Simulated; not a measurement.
BNH3Cl: several calculations on one system

**1. Relaxation**

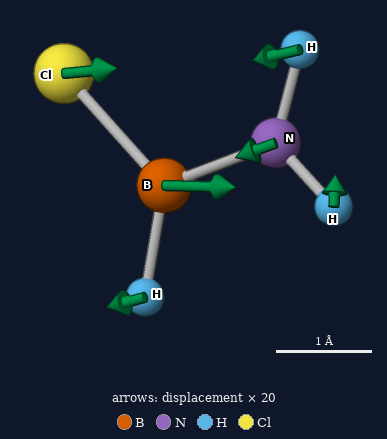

A relaxation of BNH3Cl. The starting structure is drawn; green arrows show the displacements, magnified 20 times. The two geometries are superimposed by the best rigid fit.

Style: ball-and-stick. Shown at a tilt.

The run was meant to prepare an end point of a later path (reaction) calculation, from a guessed geometry; whether the relaxed structure still is that end point isn't judged here.

Method: RKS PBE-D4/def2-SVP.

The input:
```yaml
crystal:
  periodic: [false, false, false]
  atoms:
    - { symbol: B, position_ang: [0.423279, 0.029165, 0.052339] }
    - { symbol: "N", position_ang: [0.70425, -0.012192, 1.48626] }
    - { symbol: H, position_ang: [-0.021331, -0.12805, 2.195553] }
    - { symbol: H, position_ang: [1.661225, 0.05526, 1.835858] }
    - { symbol: H, position_ang: [1.355226, 0.160777, -0.683652] }
    - { symbol: Cl, position_ang: [-1.239748, -0.104961, -0.533759] }
basis:
  gaussian: { orbitals: def2-SVP }
hamiltonian:
  xc: pbe
  dispersion: d4
relax:
  f_tol: 0.03
  max_steps: 50
```

Command:
```bash
dft run input.yaml --threads 1 --pin off --max-ram 2048MiB --backend cpu --events-out ev --progress --plain --runs-dir out
```

**Which element moves most?**

Boron: up to 0.046 Å, against 0.034 Å for chlorine.

**What did the optimiser do to the structure, and how much energy did it gain?**

The largest move after the best rigid fit is that of B1, 0.046 Å. By element the largest moves are B 0.046 Å, Cl 0.034 Å, H 0.032 Å, N 0.024 Å. Among the contacts that change: B1–N2 1.462 → 1.395 Å, B1–H5 1.195 → 1.213 Å, B1–Cl6 1.768 → 1.780 Å. Among the angles between lasting bonds that change: N2–B1–H5 117.2° → 121.0°, H5–B1–Cl6 122.5° → 119.1°. After 5 geometry steps the energy has fallen by 8.93 kJ/mol. The largest force component goes from 2.6 to 0.0043 eV/Å.

**2. Relaxation**

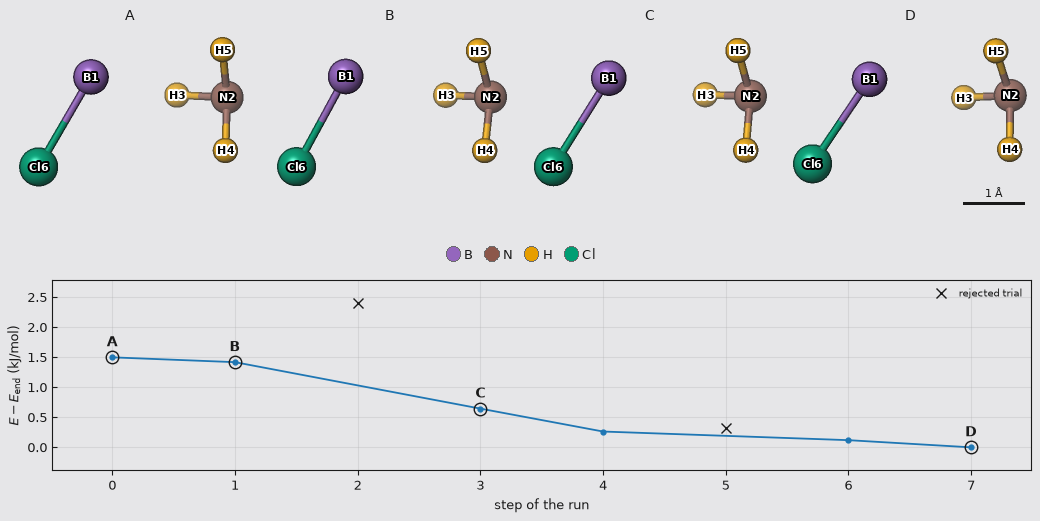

Frames of a relaxation of BNH$_{3}$Cl, marked on the history of the run. Style: ball-and-stick. Shown at a tilt.

The run was meant to prepare an end point of a later path (reaction) calculation, from a guessed geometry; whether the relaxed structure still is that end point isn't judged here.

These are results of RKS PBE-D4/def2-SVP, not measurements.

The input:
```yaml
crystal:
  periodic: [false, false, false]
  atoms:
    - { symbol: B, position_ang: [-0.113342, -0.139551, -0.791829] }
    - { symbol: "N", position_ang: [1.34037, -0.107727, 1.550211] }
    - { symbol: H, position_ang: [0.549044, -0.754452, 1.651328] }
    - { symbol: H, position_ang: [0.972505, 0.850827, 1.510691] }
    - { symbol: H, position_ang: [1.793822, -0.314938, 0.63543] }
    - { symbol: Cl, position_ang: [-1.659499, 0.465842, -0.203231] }
basis:
  gaussian: { orbitals: def2-SVP }
hamiltonian:
  xc: pbe
  dispersion: d4
relax:
  f_tol: 0.03
  max_steps: 50
output:
  orbitals: {}
```

Command:
```bash
dft run input.yaml --threads 1 --pin off --max-ram 2048MiB --backend cpu --events-out ev --progress --plain --runs-dir out
```

### Describe the path.

Over 5 accepted moves (7 points after the start) the energy falls by 1.50 kJ/mol. Largest force component: 0.48 eV/Å at the start, 0.015 eV/Å at the end. The line search rejected the trial steps at points 2, 5 of the run, counted from 0. H3 moves most after the best rigid fit: 0.15 Å. Largest moves by element: H 0.15 Å, B 0.12 Å, Cl 0.12 Å, N 0.06 Å. Some distances before and after: B1–Cl6 1.762 → 1.747 Å, N2–H5 1.042 → 1.030 Å. Cost: 12 s on 1 thread of Arm Neoverse V1, with other jobs on the host, peak memory 0.12 GiB. From step 0 to 1: H3 moves most (0.19 Å), energy −0.08 kJ/mol. From step 1 to 3: B1 moves most (0.09 Å), energy −0.77 kJ/mol. From step 3 to 7: H4 moves most (0.07 Å), energy −0.65 kJ/mol.

| step | E − E(0), kJ/mol | largest force component, eV/Å | note |
| --- | --- | --- | --- |
| 0 | 0.00 | 0.4752 |  |
| 1 | -0.08 | 0.3325 |  |
| 2 | 0.91 | 0.6519 | rejected |
| 3 | -0.85 | 0.3565 |  |
| 4 | -1.24 | 0.2290 |  |
| 5 | -1.17 | 0.2081 | rejected |
| 6 | -1.38 | 0.1444 |  |
| 7 | -1.50 | 0.0153 |  |

Limits of the set-up: the start holds two separate molecules, 2.4 Å apart at their closest, whose relative position is a soft coordinate.

**3. Path**

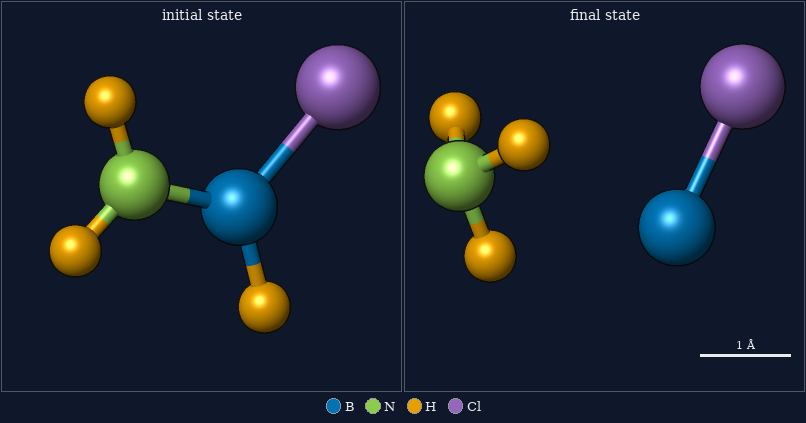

The two relaxed end points of a path for BNH3Cl. The picture is a ball-and-stick view, seen from a free direction.

Level of theory: RKS PBE-D4/def2-SVP.

Run with 5 movable images; climbing image; force threshold 0.03 eV/Å; iteration limit 60.

Start:
```xyz
6

B     0.4462    0.0299    0.0919
N     0.7013   -0.0169    1.4627
H    -0.0314   -0.1263    2.1655
H     1.6446    0.0564    1.8432
H     1.3483    0.1614   -0.7077
Cl   -1.2260   -0.1045   -0.5031
```

End:
```xyz
6

B    -0.0539   -0.0989   -0.8972
N     1.3553   -0.0953    1.6144
H     0.5566   -0.7105    1.8126
H     0.9930    0.8648    1.5603
H     1.6936   -0.3404    0.6727
Cl   -1.6617    0.3804   -0.4102
```

Q: Predict the minimum-energy path and its barrier.

A: Forward barrier 100.3 kcal/mol, backward barrier 0.2 kcal/mol, with image 5 at the top; the reaction energy is +100.2 kcal/mol. Breaking: B1–H5 (1.21 → 2.63 at the top → 2.36 Å), B1–N2 (1.40 → 2.90 at the top → 2.88 Å). Forming: N2–H5 (2.27 → 1.03 at the top → 1.03 Å). The band is converged. At the top, the vibrational analysis gives one imaginary mode (46i cm⁻¹), as a transition state must have.

Energies of the converged images:

```csv
image,path (Å),E (kcal/mol)
0,0.00,0.0
1,0.72,21.2
2,1.45,93.9
3,2.17,90.2
4,2.90,92.4
5,3.62,100.3
6,4.58,100.2
```

The geometry at the top of the path:

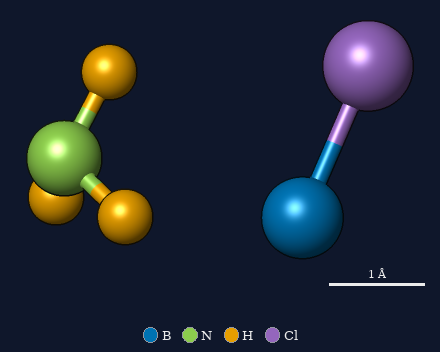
